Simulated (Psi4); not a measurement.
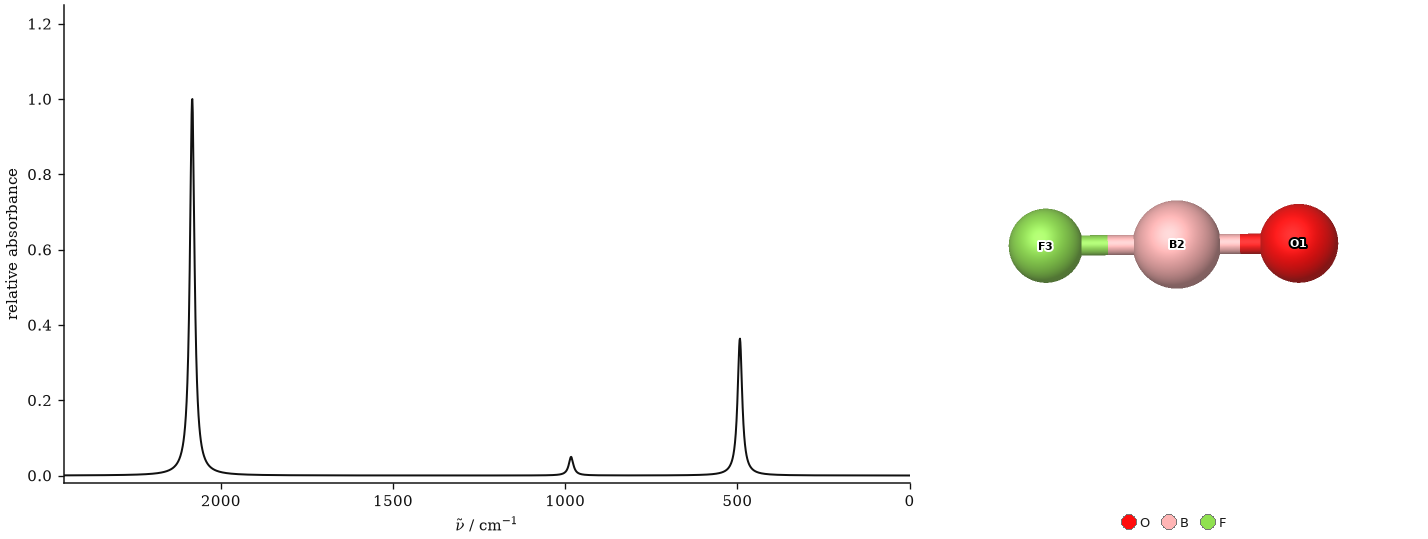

Infrared spectrum of BOF, SMILES O=BF. Unscaled harmonic wavenumbers and double-harmonic intensities, B3LYP/aug-cc-pVDZ with Psi4 1.11, at a geometry relaxed at this level, isolated molecule. Modes within 2 cm⁻¹ of each other count as one line, with their intensities summed. Lorentzian lines of 16 cm⁻¹ full width. Close modes add up in the curve.

List the modes.

```tsv
cm⁻¹	km/mol
492.7 (×2)	131.1
983.0	17.8
2083.2	361.8
```

Known limits of this run: double-zeta basis.

The Psi4 run behind this (3 atoms in its input) took 18 s (wall time) on one thread of Intel Xeon 6975P-C (Granite Rapids). The command was `psi4 input.dat output.dat -n 1`. The host was shared with other jobs.
